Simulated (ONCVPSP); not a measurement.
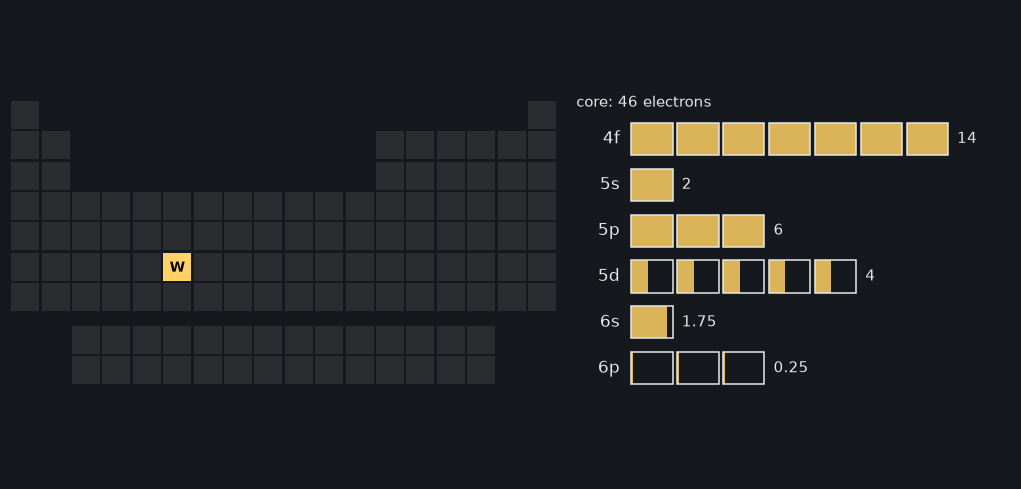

Left, the place of tungsten in the periodic table; right, the valence shells of the reference configuration: a box for each of the 2l + 1 orbitals, shaded by the share of the shell that is filled, with the electron count at the right.

Pseudopotential generation: W (part 1 of 2)

System: tungsten (W, Z = 74), core [Kr] 4d10, reference valence 4f14 5s2 5p6 5d4 6s1.75 6p0.25, valence charge 28.
Method: ONCV potential, PBE, scalar-relativistic, made with ONCVPSP 4.0.1.

## Input file
```
# ATOM AND REFERENCE CONFIGURATION
# atsym  z   nc   nv     iexc    psfile
  W 74.00    9    6        4      upf
#
#   n    l    f
    1    0    2.00
    2    0    2.00
    2    1    6.00
    3    0    2.00
    3    1    6.00
    3    2   10.00
    4    0    2.00
    4    1    6.00
    4    2   10.00
    4    3   14.00
    5    0    2.00
    5    1    6.00
    5    2    4.00
    6    0    1.75
    6    1    0.25
#
# PSEUDOPOTENTIAL AND OPTIMIZATION
# lmax
    3
#
#   l,   rc,      ep,       ncon, nbas, qcut
    0    1.80    0.00    3    6    8.10
    1    2.00    0.00    4    9    6.90
    2    2.70    0.00    4    9    7.00
    3    0.80    0.00    4    9   18.70
#
# LOCAL POTENTIAL
# lloc, lpopt,  rc(5),   dvloc0
    4    5    0.75    6.00
#
# VANDERBILT-KLEINMAN-BYLANDER PROJECTORs
# l, nproj, debl
    0    3    3.60
    1    2    2.20
    2    2    1.80
    3    3    3.60
#
# MODEL CORE CHARGE
# icmod, fcfact, rcfact
    3    3.00    1.25
#
# LOG DERIVATIVE ANALYSIS
# epsh1, epsh2, depsh
   -4.00    5.00    0.02
#
# OUTPUT GRID
# rlmax, drl
    6.00    0.01
#
# TEST CONFIGURATIONS
# ncnf
    4
# nvcnf
#   n    l    f
    6
    4    3   14.00
    5    0    2.00
    5    1    6.00
    5    2    4.00
    6    0    2.00
    6    1    0.00
#
    6
    4    3   14.00
    5    0    2.00
    5    1    6.00
    5    2    4.00
    6    0    1.00
    6    1    0.00
#
    6
    4    3   14.00
    5    0    2.00
    5    1    6.00
    5    2    4.00
    6    0    0.00
    6    1    0.00
#
    6
    4    3   14.00
    5    0    2.00
    5    1    5.00
    5    2    4.00
    6    0    2.00
    6    1    0.00
#
```

Hardware: 1 CPU thread, shared host.

Launched with:
```bash
oncvpsp.x < W.dat > W.out
```

## Log (extracts)
```
ONCVPSP  (Optimized Norm-Conservinng Vanderbilt PSeudopotential)
scalar-relativistic version 4.0.1

#   n    l    f        energy (Ha)
    1    0    2.00    -2.5540321E+03
    2    0    2.00    -4.4082787E+02
    2    1    6.00    -3.8548406E+02
    3    0    2.00    -1.0153767E+02
    3    1    6.00    -8.5151198E+01
    3    2   10.00    -6.6317786E+01
    4    0    2.00    -2.0959508E+01
    4    1    6.00    -1.5585563E+01
    4    2   10.00    -8.7775849E+00
    4    3   14.00    -1.2357609E+00
    5    0    2.00    -2.9213948E+00
    5    1    6.00    -1.6032214E+00
    5    2    4.00    -1.7850497E-01
    6    0    1.75    -2.2036922E-01
    6    1    0.25    -5.7920986E-02

Reference configufation results
  iterations    32
  all-electron total energy (Ha)   -1.61424731D+04

Begin loop to  construct optimized pseudo wave functions
and semi-local pseudopoentials for all angular momenta

   Wellstate for l =  0  n =  8
     eigenvalue =   3.3796
     asymptotic potential =   3.8796
     half-point radius =  3.4582

Calculating optimized projector #   1

 for l=   0

    Fraction of norm inside rc  0.966163
    Optimizing pswf for qcut=   8.09 a_B^-1,  ecut=  32.73 Ha
    Residual kinetic energy error=  2.00D-07 Ha

    Energy error per electron        Cutoff
         Ha          eV             Ha
         0.01000     0.27211       14.95
         0.00100     0.02721       19.66
         0.00010     0.00272       23.47
         0.00001     0.00027       26.42

Calculating optimized projector #   2

 for l=   0

    Fraction of norm inside rc  0.078344
    Optimizing pswf for qcut=   8.09 a_B^-1,  ecut=  32.73 Ha
    Residual kinetic energy error=  4.21D-08 Ha

    Energy error per electron        Cutoff
         Ha          eV             Ha
         0.01000     0.27211       11.82
         0.00100     0.02721       18.14
         0.00010     0.00272       22.78
         0.00001     0.00027       26.37

Calculating optimized projector #   3

 for l=   0

    Fraction of norm inside rc  0.111842
    Optimizing pswf for qcut=   8.09 a_B^-1,  ecut=  32.73 Ha
    Residual kinetic energy error=  8.65D-07 Ha

    Energy error per electron        Cutoff
         Ha          eV             Ha
         0.01000     0.27211       17.35
         0.00100     0.02721       22.89
         0.00010     0.00272       26.86
         0.00001     0.00027       29.79

Calculating optimized projector #   1

 for l=   1

    Fraction of norm inside rc  0.940525
    Optimizing pswf for qcut=   6.89 a_B^-1,  ecut=  23.73 Ha
    Residual kinetic energy error=  1.41D-07 Ha

    Energy error per electron        Cutoff
         Ha          eV             Ha
         0.01000     0.27211        9.07
         0.00100     0.02721       11.57
         0.00010     0.00272       13.55
         0.00001     0.00027       15.48

Calculating optimized projector #   2

 for l=   1

    Fraction of norm inside rc  0.029721
    Optimizing pswf for qcut=   6.89 a_B^-1,  ecut=  23.73 Ha
    Residual kinetic energy error=  2.30D-07 Ha

    Energy error per electron        Cutoff
         Ha          eV             Ha
         0.01000     0.27211        5.91
         0.00100     0.02721        8.71
         0.00010     0.00272       11.01
         0.00001     0.00027       15.06

   Wellstate for l =  2  n =  7
     eigenvalue =   1.6215
     asymptotic potential =   2.1215
     half-point radius =  4.5082

Calculating optimized projector #   1

 for l=   2

    Fraction of norm inside rc  0.797821
    Optimizing pswf for qcut=   7.01 a_B^-1,  ecut=  24.55 Ha
    Residual kinetic energy error=  8.29D-10 Ha

    Energy error per electron        Cutoff
         Ha          eV             Ha
         0.01000     0.27211       10.05
         0.00100     0.02721       13.17
         0.00010     0.00272       15.93
         0.00001     0.00027       18.21

Calculating optimized projector #   2

 for l=   2

    Fraction of norm inside rc  0.273838
    Optimizing pswf for qcut=   7.01 a_B^-1,  ecut=  24.55 Ha
    Residual kinetic energy error=  1.27D-08 Ha

    Energy error per electron        Cutoff
         Ha          eV             Ha
         0.01000     0.27211       11.00
         0.00100     0.02721       14.38
         0.00010     0.00272       17.44
         0.00001     0.00027       19.81

   Wellstate for l =  3  n =  5
     eigenvalue =   2.3642
     asymptotic potential =   2.8642
     half-point radius =  1.9126

   Wellstate for l =  3  n =  6
     eigenvalue =   5.9642
     asymptotic potential =   6.4642
     half-point radius =  1.9620

Calculating optimized projector #   1

 for l=   3

    Fraction of norm inside rc  0.788960
    Optimizing pswf for qcut=  18.72 a_B^-1,  ecut= 175.28 Ha
    Residual kinetic energy error=  8.59D-04 Ha

    Energy error per electron        Cutoff
         Ha          eV             Ha
         0.01000     0.27211      153.50
         0.00100     0.02721      173.82
         0.00010     0.00272      511.79
         0.00001     0.00027      684.84

Calculating optimized projector #   2

 for l=   3

    Fraction of norm inside rc  0.072078
    Optimizing pswf for qcut=  18.72 a_B^-1,  ecut= 175.28 Ha
    Residual kinetic energy error=  4.42D-04 Ha

    Energy error per electron        Cutoff
         Ha          eV             Ha
         0.01000     0.27211      146.36
         0.00100     0.02721      168.08
         0.00010     0.00272      235.60
         0.00001     0.00027      541.18

Calculating optimized projector #   3

 for l=   3

    Fraction of norm inside rc  0.048816
    Optimizing pswf for qcut=  18.72 a_B^-1,  ecut= 175.28 Ha
    Residual kinetic energy error=  1.04D-03 Ha

    Energy error per electron        Cutoff
         Ha          eV             Ha
         0.01000     0.27211      152.53
         0.00100     0.02721      175.46
         0.00010     0.00272      253.60
         0.00001     0.00027      594.89

Construct Vanderbilt / Kleinmman-Bylander projectors

B matrix Hermiticity error, ll=   0
   1   2    3.6102E-04
   1   3    9.2806E-04
   2   3   -2.1040E-04

  Orthonormal projector coefficients  2.7490E+01  4.2588E+00  4.9771E-01

B matrix Hermiticity error, ll=   1
   1   2    1.0869E-04

  Orthonormal projector coefficients  1.4799E+01  9.7755E-01

B matrix Hermiticity error, ll=   2
   1   2   -1.4122E-04

  Orthonormal projector coefficients -1.8258E+01  4.1014E+00

B matrix Hermiticity error, ll=   3
   1   2    1.4666E-03
   1   3   -2.3241E-03
   2   3    4.7579E-04

  Orthonormal projector coefficients -9.0299E+01 -3.6628E+01 -1.2286E+01

Model core correction analysis
  based on d2Exc/dn_idn_j

d2excae - all-electron derivatives

   -2.513285D-02   -1.148521D-02   -8.030538D-03   -2.700842D-03
   -8.838392D-04   -3.284995D-04
   -1.148506D-02   -2.862825D-02   -2.494477D-02   -1.064213D-02
   -1.617207D-03   -7.311239D-04
   -8.030439D-03   -2.494477D-02   -2.510149D-02   -1.443177D-02
   -2.625153D-03   -7.682703D-04
   -2.700811D-03   -1.064211D-02   -1.443175D-02   -1.814373D-02
   -1.314006D-02   -6.194290D-03
   -8.838209D-04   -1.617076D-03   -2.624770D-03   -1.313823D-02
   -2.438243D-02   -1.810806D-02
   -3.284954D-04   -7.311209D-04   -7.681489D-04   -6.190765D-03
   -1.809871D-02   -2.699516D-02

d2excps - pseudofunction derivatives with no core correction

   -4.698880D-02   -1.831940D-02   -1.192001D-02   -2.786323D-03
   -1.475519D-03   -5.232710D-04
   -1.831938D-02   -2.725990D-02   -2.443415D-02   -1.073440D-02
   -1.570580D-03   -7.096116D-04
   -1.191998D-02   -2.443417D-02   -2.445936D-02   -1.441722D-02
   -2.680478D-03   -7.649640D-04
   -2.786296D-03   -1.073437D-02   -1.441718D-02   -1.856820D-02
   -1.317286D-02   -6.189555D-03
   -1.475517D-03   -1.570461D-03   -2.680097D-03   -1.317104D-02
   -2.437338D-02   -1.810724D-02
   -5.232714D-04   -7.096086D-04   -7.648427D-04   -6.186030D-03
   -1.809790D-02   -2.699411D-02

rms 2nd derivative error    4.100005E-03

rmatch, rhocmatch    0.6419   56.3602

Teter function model core charge with specified parameters

d2excps - pseudofunction derivatives with core correction

   -3.785879D-02   -1.595024D-02   -1.079382D-02   -2.702825D-03
   -1.244006D-03   -4.612858D-04
   -1.595015D-02   -2.628189D-02   -2.379871D-02   -1.067962D-02
   -1.474506D-03   -6.746107D-04
   -1.079375D-02   -2.379871D-02   -2.409005D-02   -1.439197D-02
   -2.617356D-03   -7.440176D-04
   -2.702795D-03   -1.067959D-02   -1.439192D-02   -1.857400D-02
   -1.316553D-02   -6.187466D-03
   -1.243994D-03   -1.474372D-03   -2.616974D-03   -1.316371D-02
   -2.436426D-02   -1.810391D-02
   -4.612836D-04   -6.746053D-04   -7.438954D-04   -6.183941D-03
   -1.809456D-02   -2.699297D-02

rms 2nd derivative error    2.509902E-03

Pseudoatom total energy -369.276843

Diagnostic tests using Vanderbilt-Kleinman-Bylander pseudopotentials
  1 or more projectors used as specified by nproj input data

   l    rcore       rmatch      e in        delta e   norm test  slope test

   0   1.8068413   1.8617009  -2.9213948   0.0000046   1.0002234   1.0002093
   0   1.8068413   1.8617009  -0.2203692   0.0000047   1.0000453   1.0000264
   0   1.8068413   1.8617009   3.3796308   0.0000537   1.0003768   1.0003768

   1   2.0002565   2.0609886  -1.6032214  -0.0000005   1.0001380   1.0001372
   1   2.0002565   2.0609886  -0.0579210   0.0000016   1.0000354   1.0000313

   2   2.7138304   2.7962281  -0.1785050   0.0000016   1.0000321   1.0000431
   2   2.7138304   2.7962281   1.6214950   0.0000190   1.0001482   1.0001482

   3   0.8009301   0.8252481  -1.2357609  -0.0000066   1.0005869   1.0005425
   3   0.8009301   0.8252481   2.3642391   0.0000084   1.0010138   1.0010138
   3   0.8009301   0.8252481   5.9642391   0.0005849   1.0010920   1.0010920

 Testing for bound ghosts
   n   l    E NL Schr. Eq   E Basis Diag.   E Cutoff

       0                       -5.939267     58.48  WARNING - GHOST(-)
   1   0       -2.921390       -2.921339     58.48
   2   0       -0.220364       -0.186959     58.48

   2   1       -1.603222       -1.603213     99.25
   3   1       -0.057919        0.013784     99.25

       2                      -15.134930     60.24  WARNING - GHOST(-)
   3   2       -0.178503       -0.178266     60.24

   4   3       -1.235767       -1.231480    952.42

 Testing for highly-localized positive-energy ghosts
       l    <radius>/rc     E Basis Diag.   E Cutoff

       1        0.655184        1.619847     99.25  WARNING - GHOST(+)

Test configuration 0

   n   l     f        eae           eps        diff
   1   0  2.0000-2554.03210684
   2   0  2.0000 -440.82787379
   2   1  6.0000 -385.48406210
   3   0  2.0000 -101.53766694
   3   1  6.0000  -85.15119796
   3   2 10.0000  -66.31778594
   4   0  2.0000  -20.95950787
   4   1  6.0000  -15.58556306
   4   2 10.0000   -8.77758487
   4   3 14.0000   -1.23576087   -1.23576748   -6.60D-06
   5   0  2.0000   -2.92139484   -2.92139029    4.55D-06
   5   1  6.0000   -1.60322137   -1.60322185   -4.75D-07
   5   2  4.0000   -0.17850497   -0.17850338    1.59D-06
   6   0  1.7500   -0.22036922   -0.22036449    4.72D-06
   6   1  0.2500   -0.05792099   -0.05791935    1.64D-06

    Total energies and differences
      AE_ref= -1.61424731D+04  AE_tst= -1.61424731D+04  dif=  0.00D+00
      PS_ref= -3.69276843D+02  PS_tst= -3.69276843D+02  dif= -7.39D-13
      PSP excitation error=  7.39D-13

Test configuration 1

   n   l     f        eae           eps        diff
   1   0  2.0000-2554.01648257
   2   0  2.0000 -440.81249975
   2   1  6.0000 -385.46869021
   3   0  2.0000 -101.52222840
   3   1  6.0000  -85.13576036
   3   2 10.0000  -66.30236720
   4   0  2.0000  -20.94403960
   4   1  6.0000  -15.57010256
   4   2 10.0000   -8.76214472
   4   3 14.0000   -1.22032709   -1.21998490    3.42D-04
   5   0  2.0000   -2.90589091   -2.90580348    8.74D-05
   5   1  6.0000   -1.58764932   -1.58763899    1.03D-05
   5   2  4.0000   -0.16464925   -0.16465358   -4.34D-06
   6   0  2.0000   -0.20995059   -0.20993933    1.13D-05
```

(Continued in part 2.) Outcome of the run: generated, with a ghost state.

The ONCVPSP run behind this needed 8.2 s of wall time on one thread (processor not recorded).
